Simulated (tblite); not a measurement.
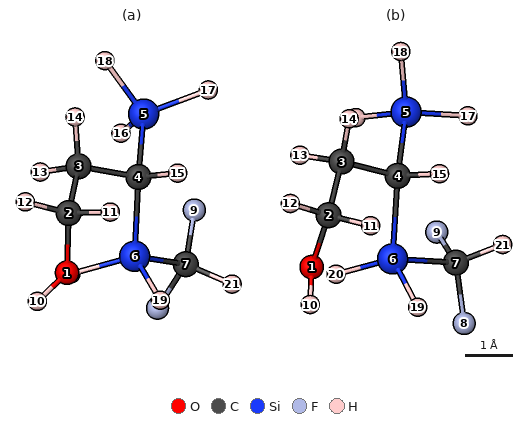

The structure of C4H12F2OSi2 before (left) and after (right) a relaxation, at one scale.

The picture is a ball-and-stick view, seen from a free direction.

Computed with GFN2-xTB geometry optimisation, gas phase in tblite 0.8.0. 

### What changed between the two?

After 145 geometry steps the energy has fallen by 17.5 kcal/mol. F8 moves most after the best rigid fit: 1.14 Å. Largest moves by element: F 1.14 Å, H 0.87 Å, O 0.49 Å, C 0.20 Å, Si 0.15 Å. Some distances before and after: Si6–C7 1.870 → 1.945 Å, C4–Si5 1.862 → 1.914 Å, O1–Si6 2.504 → 2.457 Å, C2–H11 1.134 → 1.097 Å. Among the angles between lasting bonds that change: C7–Si6–H20 111.1° → 101.8°, H19–Si6–H20 109.0° → 117.2°, C4–Si6–C7 112.6° → 104.7°. Among other motions, groups turn about Si6–C7 by about 45°, O1–C2 by about 45°, C4–Si5 by about 25°. The run took 2.4 s on 1 thread of Arm Neoverse N1, with other jobs on the host.
